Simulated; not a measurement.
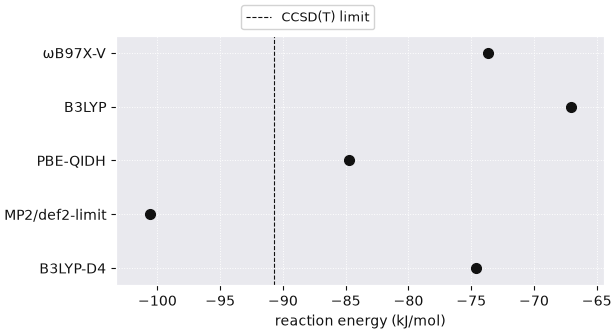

Electronic reaction energy of CH₃F₂In (F[CH](F)[InH2]) + CH₇GeN (C[NH][GeH3]) → CH₈GeInN (C[N]([GeH3])[InH2]) + CH₂F₂ (FCF) (SMILES in brackets) at several levels (functionals in def2-TZVPP unless a basis is named), isolated molecules at PBE0-D4 triple-zeta geometries, minima by their frequencies, no zero-point or thermal terms. The line is frozen-core CCSD(T) at the basis limit (MP2 extrapolated from triple and quadruple zeta, plus CCSD(T) less MP2 in a smaller set). PBE-QIDH holds a correlation term that converges slowly with the basis, so part of the distance to the limit is basis error. No dispersion term is added to B3LYP and PBE-QIDH. Core potentials past Kr.

### What range do the values span, the line included?

From −100.6 kJ/mol (MP2/def2-limit) to −67.1 kJ/mol (B3LYP).

### Give the values.

```
         level  kJ/mol  less CCSD(T) limit
       ωB97X-V   −73.6                17.1
         B3LYP   −67.1                23.6
      PBE-QIDH   −84.8                 5.9
MP2/def2-limit  −100.6                −9.9
      B3LYP-D4   −74.6                16.0
 CCSD(T) limit   −90.7                 0.0
```

Known limits of this run: no scalar relativity up to krypton; outer-core shells are correlated without core-valence functions, which makes the correlated values less sure; spin-orbit coupling is left out, and with In it can shift these values.
